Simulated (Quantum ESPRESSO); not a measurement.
# puckered GeS, 1 layer: a series in biaxial strain, part 2 of 7

Aim: how the results for puckered GeS, 1 layer change with biaxial strain.

Quantum ESPRESSO 7.5; plane-wave DFT, PBE, GBRV ultrasoft pseudopotentials.

So far. Step 2 (Relaxing cell and ions of the reference):  The last row is no step: it is a fresh SCF in the final cell with a new plane-wave basis, -0 meV from the row before.

### 3. Relaxation with pw.x, -4 %

m0.relax.in reads:

```
&control
  prefix = 'm0.relax'
  outdir = './out'
  pseudo_dir = './pseudo'
  nstep = 40
  forc_conv_thr = 0.0003
  calculation = 'relax'
  tstress = .true.
/
&system
  ibrav = 0
  nat = 4
  ntyp = 2
  ecutwfc = 50
  ecutrho = 250
  occupations = 'smearing'
  smearing = 'fd'
  degauss = 0.002
/
&electrons
  conv_thr = 1e-09
  mixing_beta = 0.4
  electron_maxstep = 120
  mixing_mode = 'plain'
/
&ions
/
ATOMIC_SPECIES
  Ge  72.6300  ge_pbe_v1.4.uspp.F.UPF
  S   32.0600  s_pbe_v1.4.uspp.F.UPF
CELL_PARAMETERS angstrom
  4.33403351520000 0.00000000000000 0.00000000000000
  0.00000000000000 3.49477729152000 0.00000000000000
  0.00000000000000 0.00000000000000 17.44000000000000
ATOMIC_POSITIONS crystal
  Ge  0.068135627500 0.000000000000 0.426337155400
  S   0.431864372500 0.500000000000 0.439249835700
  S   0.931864372500 0.000000000000 0.560750164300
  Ge  0.568135627500 0.500000000000 0.573662844600
K_POINTS automatic
  8 8 1 0 0 0
```

Launch:

```bash
OMP_NUM_THREADS=1 mpirun -n 4 pw.x -nk 4 -in m0.relax.in > m0.relax.out
```

The log of the run:

```text
[banner, memory and clock lines left out]
Program PWSCF v.7.5 starts
[citation notice left out]

[...]
Message from routine setup:
[...]
bravais-lattice index     =            0
     lattice parameter (alat)  =       8.1901  a.u.
     unit-cell volume          =    1782.6039 (a.u.)^3
     number of atoms/cell      =            4
     number of atomic types    =            2
     number of electrons       =        40.00
     number of Kohn-Sham states=           24
     kinetic-energy cutoff     =      50.0000  Ry
     charge density cutoff     =     250.0000  Ry
     scf convergence threshold =      1.0E-09
     mixing beta               =       0.4000
     number of iterations used =            8  plain     mixing
     energy convergence thresh.=      1.0E-04
     force convergence thresh. =      3.0E-04
     Exchange-correlation=  SLA  PW   PBX  PBC
                           (   1   4   3   4   0   0   0)
     nstep                     =           40

[...]
PseudoPot. # 1 for Ge read from file:
     ./pseudo/ge_pbe_v1.4.uspp.F.UPF
     Pseudo is Ultrasoft + core correction, Zval = 14.0
     Generated by new atomic code, or converted to UPF format
     Using radial grid of  873 points,  6 beta functions with:
                l(1) =   0
                l(2) =   0
                l(3) =   1
                l(4) =   1
                l(5) =   2
                l(6) =   2
     Q(r) pseudized with  8 coefficients,  rinner =    1.400   1.400   1.400
                                                       1.400   1.400

     PseudoPot. # 2 for S  read from file:
     ./pseudo/s_pbe_v1.4.uspp.F.UPF
     Pseudo is Ultrasoft + core correction, Zval =  6.0
     Generated by new atomic code, or converted to UPF format
     Using radial grid of  907 points,  6 beta functions with:
                l(1) =   0
                l(2) =   0
                l(3) =   1
                l(4) =   1
                l(5) =   2
                l(6) =   2
     Q(r) pseudized with  8 coefficients,  rinner =    1.300   1.300   1.300
                                                       1.300   1.300

     atomic species   valence    mass     pseudopotential
     Ge               14.00    72.63000     Ge( 1.00)
     S                 6.00    32.06000     S ( 1.00)

      4 Sym. Ops. (no inversion) found ( 2 have fractional translation)

[...]
number of k points=    25  Fermi-Dirac smearing, width (Ry)=  0.0020
[...]
Dense  grid:   119057 G-vectors     FFT dimensions: (  48,  36, 180)

     Smooth grid:    85133 G-vectors     FFT dimensions: (  40,  30, 150)

     Initial potential from superposition of free atoms

     starting charge      39.9982, renormalised to      40.0000

     negative rho (up, down):  1.658E-04 0.000E+00
     Starting wfcs are   26 randomized atomic wfcs

     per-process dynamical memory:   108.1 Mb

     Self-consistent Calculation

     iteration #  1     ecut=    50.00 Ry     beta= 0.40
     Davidson diagonalization with overlap
     ethr =  1.00E-02,  avg # of iterations =  2.9

     Threshold (ethr) on eigenvalues was too large:
     Diagonalizing with lowered threshold

     Davidson diagonalization with overlap
     ethr =  3.12E-04,  avg # of iterations =  2.3

     negative rho (up, down):  2.166E-04 0.000E+00

     total energy              =    -475.53548888 Ry
     estimated scf accuracy    <       0.12353880 Ry

     iteration #  2     ecut=    50.00 Ry     beta= 0.40
[...]
negative rho (up, down):  2.580E-04 0.000E+00

[...]
total energy              =    -475.55507854 Ry
     estimated scf accuracy    <       0.01403641 Ry

     iteration #  3     ecut=    50.00 Ry     beta= 0.40
[...]
negative rho (up, down):  3.058E-04 0.000E+00

[...]
total energy              =    -475.55545362 Ry
     estimated scf accuracy    <       0.00375629 Ry

     iteration #  4     ecut=    50.00 Ry     beta= 0.40
[...]
negative rho (up, down):  3.255E-04 0.000E+00

[...]
total energy              =    -475.55571763 Ry
     estimated scf accuracy    <       0.00017816 Ry

     iteration #  5     ecut=    50.00 Ry     beta= 0.40
[...]
negative rho (up, down):  3.323E-04 0.000E+00

[...]
total energy              =    -475.55574442 Ry
     estimated scf accuracy    <       0.00003287 Ry

     iteration #  6     ecut=    50.00 Ry     beta= 0.40
[...]
negative rho (up, down):  3.373E-04 0.000E+00

[...]
total energy              =    -475.55575297 Ry
     estimated scf accuracy    <       0.00000329 Ry

     iteration #  7     ecut=    50.00 Ry     beta= 0.40
[...]
negative rho (up, down):  3.402E-04 0.000E+00

[...]
total energy              =    -475.55575345 Ry
     estimated scf accuracy    <       0.00000073 Ry

     iteration #  8     ecut=    50.00 Ry     beta= 0.40
[...]
negative rho (up, down):  3.418E-04 0.000E+00

[...]
total energy              =    -475.55575365 Ry
     estimated scf accuracy    <       0.00000058 Ry

     iteration #  9     ecut=    50.00 Ry     beta= 0.40
[...]
negative rho (up, down):  3.429E-04 0.000E+00

[...]
total energy              =    -475.55575371 Ry
     estimated scf accuracy    <       0.00000003 Ry

     iteration # 10     ecut=    50.00 Ry     beta= 0.40
[...]
negative rho (up, down):  3.435E-04 0.000E+00

[...]
total energy              =    -475.55575372 Ry
     estimated scf accuracy    <          3.1E-09 Ry

     iteration # 11     ecut=    50.00 Ry     beta= 0.40
[...]
negative rho (up, down):  3.445E-04 0.000E+00

[...]
End of self-consistent calculation

          k = 0.0000 0.0000 0.0000 ( 10635 PWs)   bands (ev):

   -25.2658 -25.2545 -25.2483 -25.2451 -25.2139 -25.2046 -25.1990 -25.1940
   -25.1847 -25.1773 -15.7699 -13.9536  -8.7123  -5.9574  -5.6666  -4.9485
    -4.1373  -2.9356  -2.8117  -1.1234   0.3767   1.7546   2.6561   3.0663

          k = 0.0000 0.1550 0.0000 ( 10649 PWs)   bands (ev):

   -25.2634 -25.2522 -25.2496 -25.2463 -25.2132 -25.2047 -25.2001 -25.1958
[...]
atom    4 type  1   force =    -0.02190741    0.00000000    0.01286779

     Total force =     0.047711     Total SCF correction =     0.000136

     Computing stress (Cartesian axis) and pressure

     negative rho (up, down):  3.445E-04 0.000E+00
          total   stress  (Ry/bohr**3)                   (kbar)     P=       17.01
   0.00014865   0.00000000   0.00000000           21.87        0.00        0.00
   0.00000000   0.00015650   0.00000000            0.00       23.02        0.00
   0.00000000   0.00000000   0.00004182            0.00        0.00        6.15

     BFGS Geometry Optimization
     Energy error            =      2.3E-03 Ry
     Gradient error          =      2.2E-02 Ry/Bohr

     number of scf cycles    =   1
     number of bfgs steps    =   0

     energy             new  =    -475.5557537232 Ry

     new trust radius        =       0.0254069753 bohr
     new conv_thr            =       0.0000000010 Ry

ATOMIC_POSITIONS (crystal)
Ge               0.0654607750        0.0000000000        0.4259467116
S                0.4345392250        0.5000000000        0.4391416217
S                0.9345392250        0.0000000000        0.5608583783
Ge               0.5654607750        0.5000000000        0.5740532884

[...]
NEW-OLD atomic charge density approx. for the potential

     negative rho (up, down):  3.385E-04 0.000E+00

     per-process dynamical memory:   114.7 Mb

[...]
!    total energy              =    -475.55769011 Ry
[...]
Total force =     0.033636     Total SCF correction =     0.000070
[...]
number of bfgs steps    =   1
[...]
energy             new  =    -475.5576901111 Ry
[...]
new trust radius        =       0.0279476729 bohr
[...]
!    total energy              =    -475.55906734 Ry
[...]
Total force =     0.019065     Total SCF correction =     0.000074
[...]
number of bfgs steps    =   2
[...]
energy             new  =    -475.5590673363 Ry
[...]
new trust radius        =       0.0364336992 bohr
[...]
!    total energy              =    -475.55976427 Ry
[...]
Total force =     0.001912     Total SCF correction =     0.000027
[...]
number of bfgs steps    =   3
[...]
energy             new  =    -475.5597642678 Ry
[...]
new trust radius        =       0.0030660183 bohr
[...]
!    total energy              =    -475.55977047 Ry
[...]
Total force =     0.001188     Total SCF correction =     0.000008
[...]
number of bfgs steps    =   4
[...]
energy             new  =    -475.5597704726 Ry
[...]
new trust radius        =       0.0013966412 bohr
[...]
!    total energy              =    -475.55977229 Ry
[...]
Total force =     0.001161     Total SCF correction =     0.000010
[...]
number of bfgs steps    =   5
[...]
energy             new  =    -475.5597722932 Ry
[...]
new trust radius        =       0.0015363053 bohr
[...]
!    total energy              =    -475.55977443 Ry
[...]
Total force =     0.001156     Total SCF correction =     0.000004
[...]
number of bfgs steps    =   6
[...]
energy             new  =    -475.5597744296 Ry
[...]
new trust radius        =       0.0023044580 bohr
[...]
!    total energy              =    -475.55977765 Ry
[...]
Total force =     0.001142     Total SCF correction =     0.000005
[...]
number of bfgs steps    =   7
[...]
energy             new  =    -475.5597776549 Ry
[...]
new trust radius        =       0.0034566870 bohr
[...]
Self-consistent Calculation

     iteration #  1     ecut=    50.00 Ry     beta= 0.40
     Davidson diagonalization with overlap
     ethr =  1.00E-06,  avg # of iterations =  2.0

     Threshold (ethr) on eigenvalues was too large:
     Diagonalizing with lowered threshold

     Davidson diagonalization with overlap
     ethr =  4.68E-09,  avg # of iterations =  5.1

     negative rho (up, down):  3.484E-04 0.000E+00

     total energy              =    -475.55978214 Ry
     estimated scf accuracy    <       0.00000073 Ry

[...]
iteration #  7     ecut=    50.00 Ry     beta= 0.40
[...]
negative rho (up, down):  3.480E-04 0.000E+00

[...]
End of self-consistent calculation

          k = 0.0000 0.0000 0.0000 ( 10635 PWs)   bands (ev):

   -25.2542 -25.2460 -25.2384 -25.2361 -25.2094 -25.2005 -25.1956 -25.1915
   -25.1828 -25.1761 -15.4582 -13.6615  -8.5885  -5.8763  -5.5963  -4.9529
    -3.7490  -3.0408  -2.4251  -1.1541   0.3517   2.2201   2.9711   3.0551

          k = 0.0000 0.1550 0.0000 ( 10649 PWs)   bands (ev):

   -25.2516 -25.2435 -25.2399 -25.2374 -25.2088 -25.2006 -25.1966 -25.1931
   -25.1818 -25.1756 -15.3177 -13.5729  -8.7059  -6.1470  -5.4868  -4.8521
    -4.0988  -3.1129  -2.4971  -1.2199   0.4938   2.4880   2.9434   3.1629

[...]
the Fermi energy is    -0.2168 ev

!    total energy              =    -475.55978218 Ry
     estimated scf accuracy    <          2.9E-12 Ry
     smearing contrib. (-TS)   =      -0.00000000 Ry
     internal energy E=F+TS    =    -475.55978218 Ry

     The total energy is F=E-TS. E is the sum of the following terms:
     one-electron contribution =   -1385.76687418 Ry
     hartree contribution      =     712.61526051 Ry
     xc contribution           =    -133.36324109 Ry
     ewald contribution        =     330.95507258 Ry

     convergence has been achieved in   7 iterations

     negative rho (up, down):  3.480E-04 0.000E+00

     Forces acting on atoms (cartesian axes, Ry/au):

     atom    1 type  1   force =     0.00017240   -0.00000000    0.00070084
     atom    2 type  2   force =    -0.00017240    0.00000000   -0.00027057
     atom    3 type  2   force =    -0.00017240    0.00000000    0.00027057
     atom    4 type  1   force =     0.00017240    0.00000000   -0.00070084

     Total force =     0.001117     Total SCF correction =     0.000003

     Computing stress (Cartesian axis) and pressure

     negative rho (up, down):  3.480E-04 0.000E+00
          total   stress  (Ry/bohr**3)                   (kbar)     P=        9.19
   0.00006799   0.00000000   0.00000000           10.00        0.00        0.00
   0.00000000   0.00012191   0.00000000            0.00       17.93        0.00
   0.00000000   0.00000000  -0.00000255            0.00        0.00       -0.37

     Energy error            =      4.5E-06 Ry
     Gradient error          =      7.0E-04 Ry/Bohr

     number of scf cycles    =   9
     number of bfgs steps    =   8

     energy             old  =    -475.5597776549 Ry
     energy             new  =    -475.5597821830 Ry

     CASE: energy            _new < energy            _old

     new trust radius        =       0.0051850305 bohr
     new conv_thr            =            1.0E-11 Ry

ATOMIC_POSITIONS (crystal)
Ge               0.0581137711        0.0000000000        0.4250862528
S                0.4418862289        0.5000000000        0.4383058011
S                0.9418862289       -0.0000000000        0.5616941989
Ge               0.5581137711        0.5000000000        0.5749137472

[...]
NEW-OLD atomic charge density approx. for the potential

     negative rho (up, down)
```

Elapsed: 7.8 min, on 4 MPI ranks of Arm Neoverse V1, shared host; peak memory 0.9 GiB; 31 min of CPU time.

Relaxation path:

| step | energy less that of the first step (eV) | largest force (eV/Å) |
| --- | --- | --- |
| 1 | 0.0000 | 0.6532 |
| 2 | -0.0263 | 0.4609 |
| 3 | -0.0451 | 0.2597 |
| 4 | -0.0546 | 0.0300 |
| 5 | -0.0547 | 0.0198 |
| 6 | -0.0547 | 0.0174 |
| 7 | -0.0547 | 0.0153 |
| 8 | -0.0547 | 0.0167 |
| 9 | -0.0548 | 0.0186 |
| 10 | -0.0549 | 0.0197 |
| 11 | -0.0550 | 0.0186 |
| 12 | -0.0550 | 0.0152 |
| 13 | -0.0550 | 0.0113 |
| 14 | -0.0550 | 0.0068 |

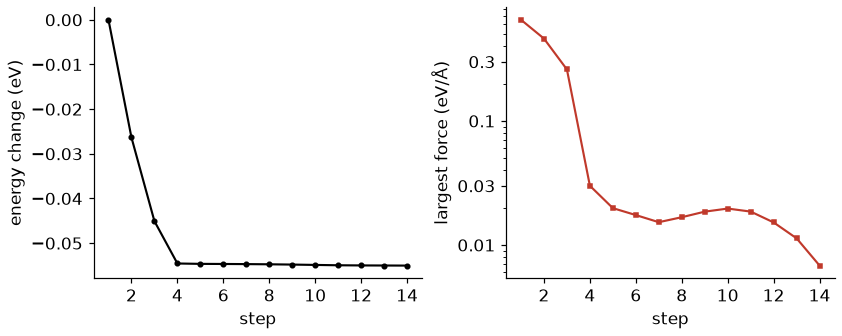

Energy and largest force along the relaxation.

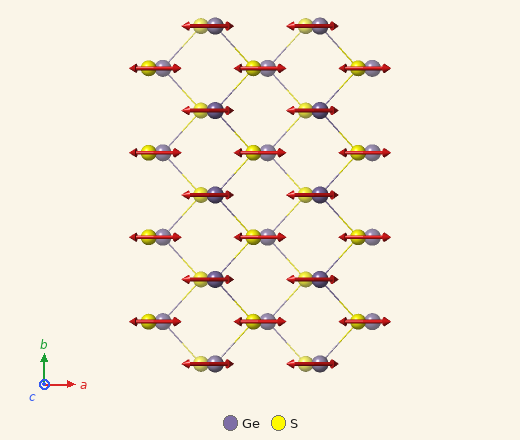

Displacements in the relaxation, exaggerated; the longest in the cell stands for 0.05 Å. 2×3×1 cells are drawn. Some periodic images of atoms are drawn too.

The atoms that moved most (Å):

| atom | dx | dy | dz | length |
| --- | --- | --- | --- | --- |
| S3 | 0.044 | 0.000 | 0.025 | 0.051 |
| S2 | 0.044 | 0.000 | -0.025 | 0.051 |
| Ge4 | -0.044 | 0.000 | 0.014 | 0.046 |
| Ge1 | -0.044 | 0.000 | -0.014 | 0.046 |

The relaxation lowers the energy by 14 meV an atom.

Numbers from this step:

```
free energy  : -6470.3207 eV
Fermi energy : -0.3062 eV
```

(Part 2 of 7 ends here.)

[Logs are printed without paths, hosts, clocks, repeated set-up lines and the standing remarks that a program may print on its own settings, such as how far it seeks lower states.]

[Hosts, paths, dates, database ids (printed as entryN), source tags and the programs' standing remarks are cut or masked in the printed files.]

[Maps of the electrostatic potential energy from the unnamed code leave out the sawtooth potential of an applied field or a dipole correction, so their vacuum need not be flat; planar profiles and work functions include it.]
